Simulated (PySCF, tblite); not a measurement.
# C₃H₉AsN₂Si: geometry, infrared bands and NMR shifts

Wanted: the infrared bands and NMR shifts of C₃H₉AsN₂Si (`C[AsH]C[Si@H](N)C#N`), by calculation.

Computed with tblite 0.8.0 and PySCF 2.14.0, with density-fitted response routines of our own, on a single molecule in the gas phase. Atoms are numbered from 0 throughout.

### 1 The molecule as given

16 atoms, charge 0, multiplicity 1; geometry from: force field or distance geometry start.

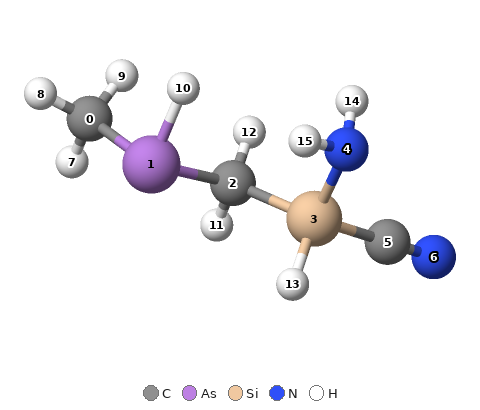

As it starts; carbon grey, arsenic purple, silicon light orange, nitrogen blue, hydrogen white, atoms numbered.

### 2 Geometry optimisation with GFN2-xTB

The job: settings as JSON, then the geometry in Å.

```
{"job": {"kind": "relax", "xc": "GFN2-xTB", "basis": "xTB"}, "charge": 0, "multiplicity": 1}
C      2.795700    -0.442700    -0.417200
As     1.483700    -0.073100     1.012100
C      0.080000     0.454800    -0.236500
Si    -1.530400     0.733500     0.678300
N     -2.085800    -0.815100     1.419700
C     -2.797800     1.334700    -0.469000
N     -3.596700     1.726600    -1.205400
H      3.095800     0.520800    -0.887000
H      3.686500    -0.937500     0.015900
H      2.331200    -1.107600    -1.175400
H      1.002400    -1.566500     1.058300
H      0.359900     1.401900    -0.737000
H     -0.083000    -0.329600    -0.995300
H     -1.318100     1.721800     1.745200
H     -2.053500    -1.526100     0.659800
H     -1.377400    -1.086800     2.139300
```

The run is started by

```console
> OMP_NUM_THREADS=1 python probes_run.py task.json out
```

The driver reads the jobs from task.json and runs them one after another.

Output:

```text
step      E/eV     max force
  0    -568.18411    2.600
  1    -568.21901    6.607
  2    -568.38255    1.068
  3    -568.40939    0.414
  4    -568.42404    0.282
  5    -568.44369    0.478
  6    -568.45340    0.338
  7    -568.46351    0.183
  8    -568.47001    0.215
  9    -568.47619    0.251
 10    -568.48257    0.287
 11    -568.49014    0.267
 12    -568.49756    0.246
 13    -568.50336    0.207
 14    -568.50768    0.194
 15    -568.51248    0.245
 16    -568.51838    0.213
 17    -568.52403    0.238
 18    -568.52838    0.164
 19    -568.53188    0.184
 20    -568.53516    0.177
 21    -568.53806    0.139
 22    -568.54030    0.129
 23    -568.54214    0.118
 24    -568.54415    0.153
 25    -568.54641    0.144
 26    -568.54846    0.114
 27    -568.54994    0.101
 28    -568.55095    0.087
 29    -568.55161    0.068
 30    -568.55206    0.062
 31    -568.55244    0.052
 32    -568.55284    0.071
 33    -568.55338    0.079
 34    -568.55407    0.073
 35    -568.55475    0.059
 36    -568.55525    0.050
 37    -568.55562    0.054
 38    -568.55601    0.050
 39    -568.55651    0.064
 40    -568.55711    0.078
 41    -568.55773    0.064
 42    -568.55832    0.063
 43    -568.55896    0.060
 44    -568.55974    0.073
 45    -568.56056    0.090
 46    -568.56119    0.072
 47    -568.56162    0.056
 48    -568.56198    0.052
 49    -568.56236    0.084
 50    -568.56288    0.085
 51    -568.56346    0.077
 52    -568.56366    0.035
 53    -568.56378    0.029
 54    -568.56390    0.052
 55    -568.56409    0.077
 56    -568.56437    0.118
 57    -568.56472    0.093
 58    -568.56507    0.062
 59    -568.56532    0.056
 60    -568.56551    0.059
 61    -568.56570    0.058
 62    -568.56592    0.039
 63    -568.56608    0.042
 64    -568.56629    0.046
 65    -568.56650    0.047
 66    -568.56668    0.026
 67    -568.56679    0.025
 68    -568.56685    0.024
 69    -568.56694    0.031
 70    -568.56706    0.036
 71    -568.56723    0.045
 72    -568.56735    0.036
 73    -568.56742    0.026
 74    -568.56748    0.025
 75    -568.56759    0.030
 76    -568.56774    0.037
 77    -568.56789    0.035
 78    -568.56801    0.028
 79    -568.56811    0.026
 80    -568.56821    0.033
 81    -568.56837    0.046
 82    -568.56861    0.057
 83    -568.56893    0.058
 84    -568.56921    0.043
 85    -568.56943    0.088
 86    -568.56974    0.061
 87    -568.57007    0.055
 88    -568.57031    0.041
 89    -568.57041    0.050
 90    -568.57049    0.041
 91    -568.57064    0.025
 92    -568.57087    0.043
 93    -568.57131    0.132
 94    -568.57163    0.046
 95    -568.57204    0.064
 96    -568.57253    0.171
 97    -568.57291    0.119
 98    -568.57349    0.067
 99    -568.57174    0.588
100    -568.57467    0.078
101    -568.57532    0.111
102    -568.52426    1.874
103    -568.57605    0.091
104    -568.57667    0.097
105    -568.53697    1.912
106    -568.57807    0.071
107    -568.57930    0.088
108    -568.51586    2.325
109    -568.58073    0.098
110    -568.58205    0.117
111    -568.48821    2.539
112    -568.58340    0.133
113    -568.58456    0.162
114    -568.52884    1.947
115    -568.58574    0.191
116    -568.58652    0.228
117    -568.58684    0.473
118    -568.58730    0.313
119    -568.58725    0.337
120    -568.58729    0.314
121    -568.58729    0.313
122    -568.58740    0.299
123    -568.58754    0.290
124    -568.58786    0.279
125    -568.58840    0.279
126    -568.58924    0.306
127    -568.59011    0.356
128    -568.59119    0.371
129    -568.59402    0.390
130    -568.59735    0.441
131    -568.60118    0.343
132    -568.60412    0.296
133    -568.60565    0.116
134    -568.60656    0.180
135    -568.60777    0.070
136    -568.60897    0.094
137    -568.61000    0.122
138    -568.61093    0.124
139    -568.61178    0.098
140    -568.61253    0.081
141    -568.61324    0.056
142    -568.61387    0.074
143    -568.61444    0.076
144    -568.61492    0.064
145    -568.61531    0.043
146    -568.61563    0.049
147    -568.61589    0.048
148    -568.61609    0.053
149    -568.61628    0.057
150    -568.61654    0.064
151    -568.61691    0.073
152    -568.61741    0.075
153    -568.61790    0.053
154    -568.61822    0.037
155    -568.61841    0.028
156    -568.61858    0.030
157    -568.61879    0.032
158    -568.61901    0.037
159    -568.61923    0.031
160    -568.61947    0.035
161    -568.61978    0.044
162    -568.62018    0.046
163    -568.62055    0.066
164    -568.62084    0.052
165    -568.62109    0.043
166    -568.62138    0.028
167    -568.62164    0.025
168    -568.62191    0.026
169    -568.62205    0.042
170    -568.62214    0.037
171    -568.62222    0.032
172    -568.62235    0.028
173    -568.62242    0.035
174    -568.62249    0.021
175    -568.62257    0.026
176    -568.62269    0.024
177    -568.62285    0.033
178    -568.62301    0.036
179    -568.62317    0.031
180    -568.62339    0.035
181    -568.62367    0.042
182    -568.62394    0.067
183    -568.62415    0.072
184    -568.62429    0.057
185    -568.62440    0.033
186    -568.62450    0.023
187    -568.62457    0.022
188    -568.62462    0.017
189    -568.62468    0.018
190    -568.62475    0.022
191    -568.62484    0.027
192    -568.62495    0.033
193    -568.62503    0.030
194    -568.62510    0.024
195    -568.62515    0.021
196    -568.62519    0.017
197    -568.62523    0.015
198    -568.62527    0.014
199    -568.62530    0.015
200    -568.62531    0.015
201    -568.62532    0.005
```

The steps of the relaxation: (not every step is listed)

| step | energy from step 0 (eV) | largest force (eV/Å) |
| --- | --- | --- |
| 0 | 0.0000 | 2.6005 |
| 1 | -0.0349 | 6.6065 |
| 2 | -0.1984 | 1.0675 |
| 3 | -0.2253 | 0.4138 |
| 4 | -0.2399 | 0.2821 |
| 5 | -0.2596 | 0.4778 |
| 6 | -0.2693 | 0.3375 |
| 7 | -0.2794 | 0.1835 |
| 8 | -0.2859 | 0.2149 |
| 26 | -0.3643 | 0.1144 |
| 44 | -0.3756 | 0.0735 |
| 62 | -0.3818 | 0.0389 |
| 80 | -0.3841 | 0.0328 |
| 98 | -0.3894 | 0.0667 |
| 116 | -0.4024 | 0.2275 |
| 134 | -0.4224 | 0.1802 |
| 152 | -0.4333 | 0.0747 |
| 170 | -0.4380 | 0.0370 |
| 188 | -0.4405 | 0.0174 |
| 196 | -0.4411 | 0.0173 |
| 197 | -0.4411 | 0.0150 |
| 198 | -0.4412 | 0.0139 |
| 199 | -0.4412 | 0.0154 |
| 200 | -0.4412 | 0.0152 |
| 201 | -0.4412 | 0.0054 |

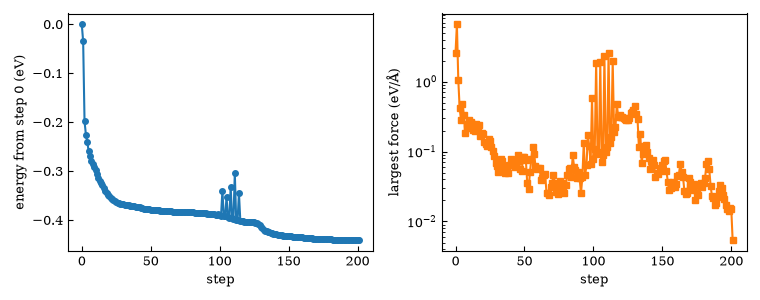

Energy and force, step by step.

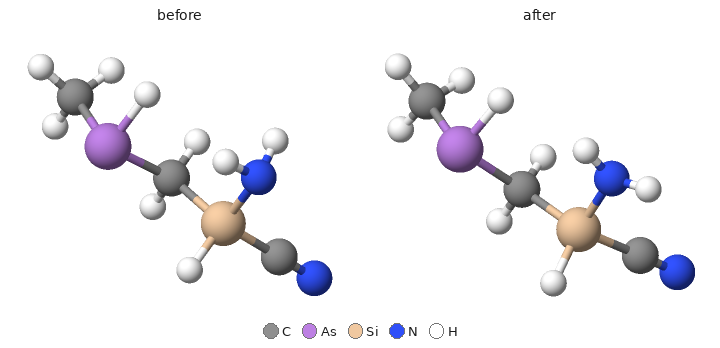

The geometry before (left) and after (right).

Close pairs (by a distance rule), those that changed most:

| bond | before (Å) | after (Å) | change (Å) |
| --- | --- | --- | --- |
| Si3–N4 | 1.805 | 1.718 | -0.087 |
| Si3–C5 | 1.812 | 1.873 | +0.061 |
| As1–H10 | 1.570 | 1.514 | -0.056 |
| N4–H15 | 1.046 | 1.008 | -0.037 |
| N4–H14 | 1.041 | 1.007 | -0.034 |
| As1–C2 | 1.951 | 1.982 | +0.030 |
| C2–Si3 | 1.873 | 1.895 | +0.023 |
| C0–H7 | 1.113 | 1.091 | -0.022 |

The end geometry stands in the next job.

### 3 Vibrational analysis with GFN2-xTB

The job: settings as JSON, then the geometry in Å.

```
{"job": {"kind": "ir", "xc": "GFN2-xTB", "basis": "xTB"}, "charge": 0, "multiplicity": 1}
C      2.899278    -0.472269    -0.452709
As     1.588683    -0.136796     0.983481
C      0.146900     0.567524    -0.179610
Si    -1.529448     0.697176     0.695493
N     -1.965716    -0.874262     1.235174
C     -2.845337     1.121706    -0.567700
N     -3.645102     1.407462    -1.335608
H      3.319093     0.477370    -0.786845
H      3.717870    -1.091331    -0.087597
H      2.436547    -0.966853    -1.305426
H      1.063931    -1.556486     0.980755
H      0.455378     1.565508    -0.502406
H      0.068959    -0.051144    -1.075125
H     -1.538070     1.795121     1.682506
H     -2.895149    -1.055364     1.578278
H     -1.285416    -1.418418     1.743077
```

Output:

```text
mode    cm-1     km/mol
  1      24.2      5.18
  2      59.2      3.41
  3      70.3      4.40
  4     116.7      1.15
  5     149.0      0.51
  6     161.7      4.41
  7     187.4      2.67
  8     208.2      2.95
  9     241.3     16.14
 10     319.7      2.34
 11     337.6      6.31
 12     492.0    156.28
 13     548.3     48.46
 14     566.9     67.31
 15     602.9     15.63
 16     614.9     66.47
 17     650.1     98.77
 18     670.2     85.96
 19     672.1     20.01
 20     749.6     25.67
 21     790.7     74.94
 22     811.4    151.27
 23     828.3    186.25
 24     895.6     75.65
 25     917.3    156.32
 26    1026.2     13.80
 27    1114.2     41.39
 28    1312.9      2.68
 29    1428.9      5.07
 30    1457.9      0.32
 31    1465.2      2.12
 32    1498.1     74.13
 33    1853.6    793.54
 34    2139.8    324.25
 35    2362.9     27.98
 36    2933.0     50.33
 37    2949.6     17.18
 38    2974.6     45.61
 39    2985.1     24.83
 40    2991.1     41.13
 41    3454.0      3.21
 42    3500.2      0.71
```

Which atoms move in the most intense modes:

| cm⁻¹ | km/mol | atoms |
| --- | --- | --- |
| 492 | 156.3 | H14 43 %, H15 36 %, N4 19 % |
| 650 | 98.8 | H13 65 %, H10 13 % |
| 670 | 86.0 | H13 56 % |
| 811 | 151.3 | H8 30 %, H9 27 %, C0 13 % |
| 828 | 186.2 | H15 24 %, Si3 20 %, H14 20 % |
| 917 | 156.3 | N4 44 %, Si3 38 % |
| 1854 | 793.5 | H10 99 % |
| 2140 | 324.2 | H13 97 % |

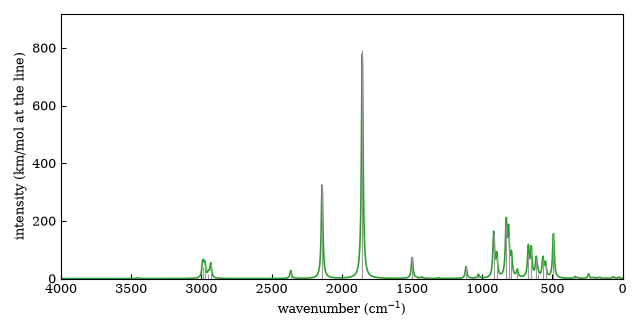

The infrared spectrum from these modes, unscaled. Lines are broadened to a width of 14 cm⁻¹ (Lorentzian).

### 4 NMR shieldings: PBE0/pcSseg-1

The job, as its differences from that of step 3:

```diff
@@ -1,2 +1,2 @@
-{"job": {"kind": "ir", "xc": "GFN2-xTB", "basis": "xTB"}, "charge": 0, "multiplicity": 1}
+{"job": {"kind": "nmr", "xc": "PBE0", "basis": "pcSseg-1"}, "charge": 0, "multiplicity": 1}
 C      2.899278    -0.472269    -0.452709
```

Method: GIAO PBE0/pcSseg-1 NMR shielding, non-relativistic, gas phase.

Output:

```text
coarse grid: 61776 points
cycle   1  E = -2753.5969057937  dE = -3.375e-01  |g| = 8.946e-01  |ddm| = 3.744e+00
cycle   2  E = -2753.4780510118  dE =  1.189e-01  |g| = 1.061e+00  |ddm| = 1.180e+00
cycle   3  E = -2753.6638544674  dE = -1.858e-01  |g| = 3.734e-01  |ddm| = 8.755e-01
cycle   4  E = -2753.6909344917  dE = -2.708e-02  |g| = 1.162e-01  |ddm| = 2.325e-01
cycle   5  E = -2753.6937026966  dE = -2.768e-03  |g| = 2.071e-02  |ddm| = 9.686e-02
cycle   6  E = -2753.6937954636  dE = -9.277e-05  |g| = 3.764e-03  |ddm| = 1.873e-02
cycle   7  E = -2753.6937973562  dE = -1.893e-06  |g| = 1.499e-03  |ddm| = 4.954e-03
final grid: 128960 points
cycle   8  E = -2753.6937953249  dE =  3.555e-07  |g| = 2.074e-03  |ddm| = 4.365e-03
cycle   9  E = -2753.6937943757  dE =  9.492e-07  |g| = 2.970e-03  |ddm| = 4.623e-03
cycle  10  E = -2753.6937963144  dE = -1.939e-06  |g| = 2.911e-04  |ddm| = 2.566e-03
cycle  11  E = -2753.6937963327  dE = -1.832e-08  |g| = 7.443e-05  |ddm| = 2.092e-04
cycle  12  E = -2753.6937963340  dE = -1.261e-09  |g| = 1.302e-05  |ddm| = 6.515e-05
cycle  13  E = -2753.6937963340  dE = -2.001e-11  |g| = 2.146e-06  |ddm| = 1.225e-05
converged SCF energy = -2753.6937963340

GIAO shielding tensors (ppm)
atom      isotropic    diamagn.    paramagn.     s11        s22        s33       span
  0 C      175.807     247.981     -72.174    157.946    177.854    191.621     33.676
  1 As    1566.313    2875.260   -1308.947   1450.386   1582.751   1665.801    215.415
  2 C      175.525     257.577     -82.052    160.913    179.252    186.410     25.497
  3 Si     393.684     878.638    -484.955    345.962    389.275    445.813     99.851
  4 N      252.321     316.742     -64.421    224.845    251.494    280.624     55.779
  5 C       60.266     262.149    -201.883    -55.228    -53.233    289.259    344.487
  6 N      -87.132     337.746    -424.878   -290.065   -268.258    296.927    586.992
  7 H       30.556      29.368       1.188     25.745     27.748     38.174     12.430
  8 H       30.525      28.047       2.478     24.891     26.852     39.833     14.942
  9 H       30.224      30.840      -0.616     24.579     28.406     37.686     13.107
 10 H       28.125      31.864      -3.738     20.509     26.136     37.731     17.221
 11 H       31.121      32.908      -1.787     25.335     29.904     38.125     12.790
 12 H       30.232      34.896      -4.664     24.412     29.401     36.882     12.470
 13 H       26.519      27.319      -0.800     23.450     24.130     31.977      8.527
 14 H       31.037      27.956       3.081     23.062     26.539     43.510     20.447
 15 H       31.185      32.141      -0.956     21.927     30.489     41.140     19.213
```

It took 80 s on 1 thread of Arm Neoverse N1, shared host; peak memory 1 GiB.

The references, computed at this level on geometries of the same kind, shield at (ppm): ¹H TMS 31.72, ¹³C TMS 186.9, ²⁹Si TMS 349.2, ¹⁵N NH3 267.7, ⁷⁵As AsH3 1989. Their shielding less the atom's gives the shift. The references are single molecules in the gas phase, so shifts against H2O, NH3, PH3, H3PO4 or CFCl3 are not on the usual liquid scales and can be off by tens of ppm. Shifts against hydride references such as AlH4− lie on their own scale. Atoms listed in one row are averaged.

| atoms | environment | σ (ppm) | δ (ppm) |
| --- | --- | --- | --- |
| C5 | nitrile carbon | 60.3 | 126.7 |
| C2 | sp3 CH2 bonded to As and Si | 175.5 | 11.4 |
| C0 | methyl carbon bonded to As | 175.8 | 11.1 |
| H13 | hydrogen on a silicon bonded to 2 C, N | 26.52 | 5.20 |
| H10 | hydrogen on an arsenic bonded to 2 C | 28.13 | 3.59 |
| H12 | hydrogen on an sp3 CH2 bonded to As and Si | 30.23 | 1.49 |
| H7, H8, H9 | hydrogen on a methyl carbon bonded to As | 30.43 | 1.28 |
| H14, H15 | hydrogen on a nitrogen bonded to Si | 31.11 | 0.61 |
| H11 | hydrogen on an sp3 CH2 bonded to As and Si | 31.12 | 0.60 |
| As1 | arsenic bonded to 2 C, H | 1566 | 422 |
| Si3 | silicon bonded to 2 C, N, H | 393.7 | -44.5 |
| N6 | nitrile nitrogen | -87.1 | 354.9 |
| N4 | nitrogen bonded to Si, 2 H | 252.3 | 15.4 |

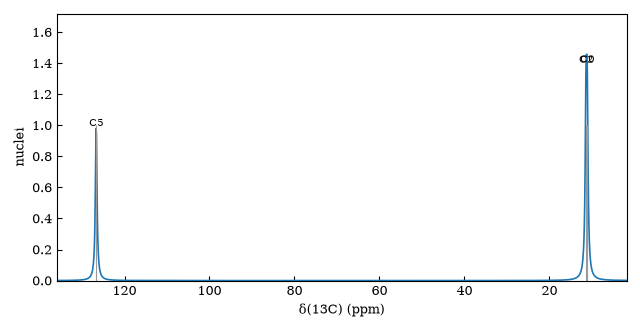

¹³C lines at the computed shifts, without couplings. Lines are broadened to a width of 0.46 ppm (Lorentzian).

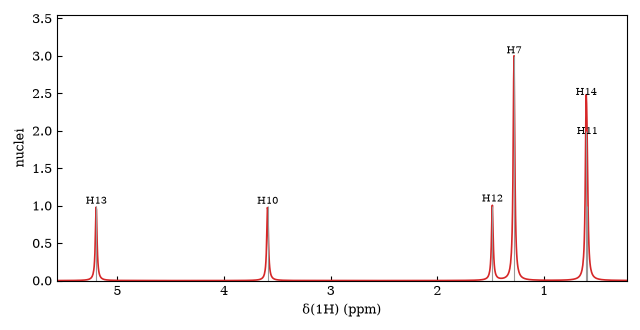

¹H lines at the computed shifts, without couplings. Lines are broadened to a width of 0.02 ppm (Lorentzian).

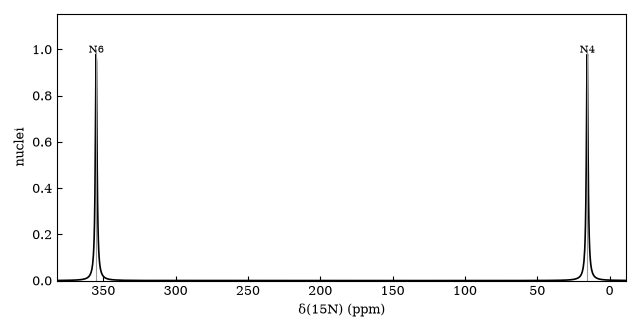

¹⁵N lines at the computed shifts, without couplings. Lines are broadened to a width of 1 ppm (Lorentzian).

Charges from the same density, by scheme (e):

| atoms | Mulliken | IAO | Hirshfeld | ESP fit |
| --- | --- | --- | --- | --- |
| C0 | -0.42 | -0.60 | -0.17 | -0.13 |
| As1 | 0.03 | 0.37 | 0.18 | -0.13 |
| C2 | -0.69 | -0.74 | -0.21 | -0.40 |
| Si3 | 0.99 | 1.04 | 0.42 | 0.53 |
| N4 | -0.62 | -0.84 | -0.31 | -0.92 |
| C5 | -0.21 | -0.16 | -0.03 | 0.19 |
| N6 | -0.21 | -0.20 | -0.21 | -0.40 |

Hirshfeld charges:

C0 -0.17; As1 0.18; C2 -0.21; Si3 0.42; N4 -0.31; C5 -0.03; N6 -0.21; H7 0.04; H8 0.04; H9 0.04; H10 -0.04; H11 0.04; H12 0.04; H13 -0.08; H14 0.13; H15 0.11

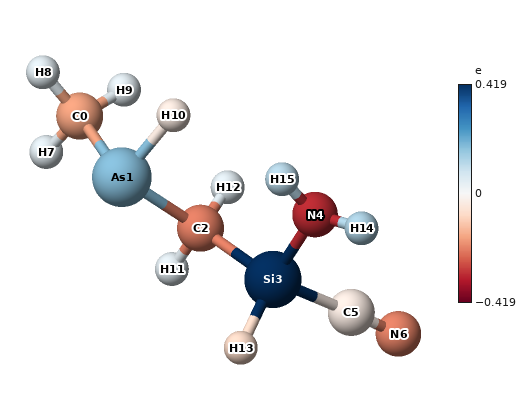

Hirshfeld charges, as colours on the atoms.

Mayer bond orders: C0–As1 1.04, As1–C2 1.00, C2–Si3 0.89, Si3–N4 1.08, Si3–C5 0.79, C5–N6 2.94.

The fields below are evaluated on a grid from the run's orbitals.

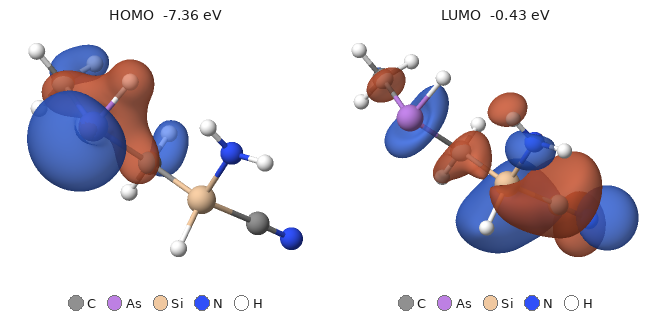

Frontier orbitals at PBE0/pcSseg-1; each surface holds 70 % of the orbital's density, blue and red mark the sign.

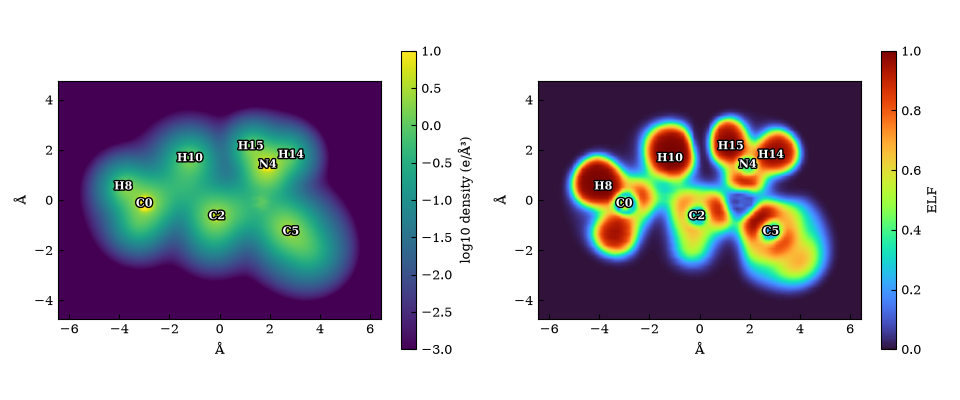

Density (left) and ELF (right) in a plane through or near 8 of the atoms.

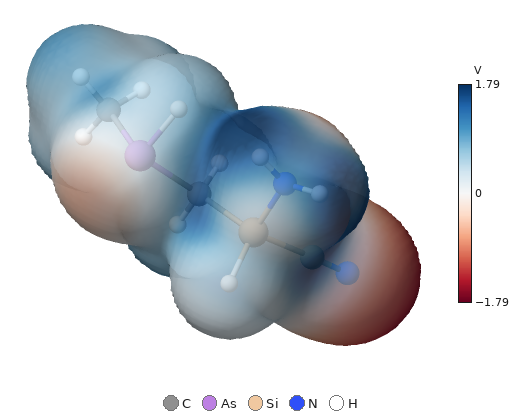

The potential that a unit positive charge feels on the 0.002 e/bohr³ surface, from -1.79 V near N6 to 1.77 V near H15.

### 5 Outcome

```
                                                              quantity                                   value
                             strongest single infrared mode (GFN2-xTB)                   1854 cm⁻¹, 794 km/mol
                                          zero-point energy (GFN2-xTB)                           70.2 kcal/mol
                                ¹³C shifts against TMS (PBE0/pcSseg-1)                   126.7, 11.4, 11.1 ppm
¹H shifts against TMS (PBE0/pcSseg-1, means over atoms taken as alike)  5.20, 3.59, 1.49, 1.28, 0.61, 0.60 ppm
                              ⁷⁵As shifts against AsH3 (PBE0/pcSseg-1)                                 422 ppm
                               ²⁹Si shifts against TMS (PBE0/pcSseg-1)                               -44.5 ppm
                                ¹⁵N shifts against NH3 (PBE0/pcSseg-1)                         354.9, 15.4 ppm
                                 surface potential, least and greatest                      -1.79 V and 1.77 V
```

Relaxing lowered the energy by 0.441 eV in 201 steps; the close pair that moved most is Si3–N4, from 1.805 to 1.718 Å. All 42 modes are real, so the xTB geometry is a minimum. The strongest single mode, at 1854 cm⁻¹, moves mainly H10. GFN2-xTB is a fitted tight-binding method: band positions and strengths are rough. Its intensities can rank the bands wrongly. At PBE0/pcSseg-1: The largest span, 587 ppm, is at N6, where the paramagnetic term is -425 ppm. At PBE0/pcSseg-1, counted by nearest atom on the grid, the HOMO lies on As1 63 %; H10 10 %, the LUMO on C5 23 %; N6 22 %. Spin-orbit coupling is left out, which matters for shieldings and couplings at and beside the heavy atoms.
